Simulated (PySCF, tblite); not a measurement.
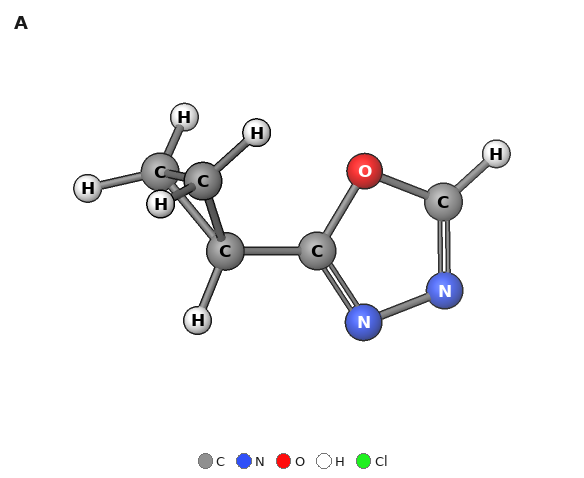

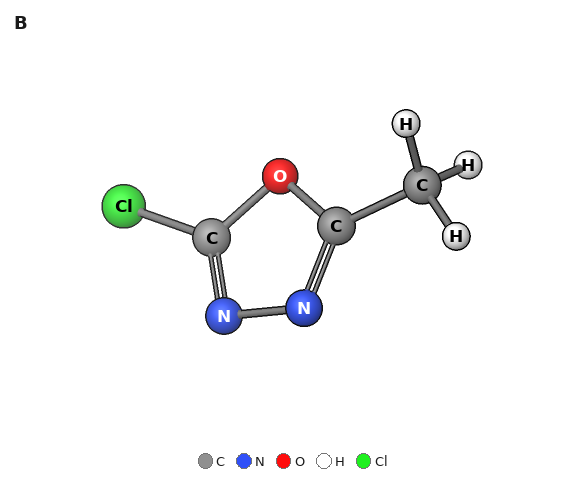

Two related species, optimised with GFN2-xTB; properties computed with PySCF 2.14.0. Both: charge 0, singlet.

What are A and B?

A is C5H6N2O (c1nnc(C2CC2)o1), B is C3H3ClN2O (Cc1nnc(Cl)o1).

Compare them. With PBE0/pcSseg-1: dipole moment (D), HOMO–LUMO gap (eV), HOMO energy (Kohn–Sham orbital) (eV), shielding of O (ppm), Hirshfeld charge of O (e), IAO charge of O (e). With GFN2-xTB: mean O–C length (Å).

```csv
quantity,A,B
dipole moment (D),3.95,3.53
HOMO–LUMO gap (eV),7.16,7.20
HOMO energy (Kohn–Sham orbital) (eV),−7.55,−7.88
shielding of O (ppm),22.9,−5.3
Hirshfeld charge of O (e),−0.06,−0.07
IAO charge of O (e),−0.26,−0.26
mean O–C length (Å),1.351,1.356
```

Each is one conformer, and GFN2-xTB frequency runs at these geometries show minima.

Of two of the runs behind this (PBE0/pcSseg-1 NMR shielding; inputs of 10 to 14 atoms), the shorter took 14 s of wall time and the longer 33 s, on one thread (processor not recorded).
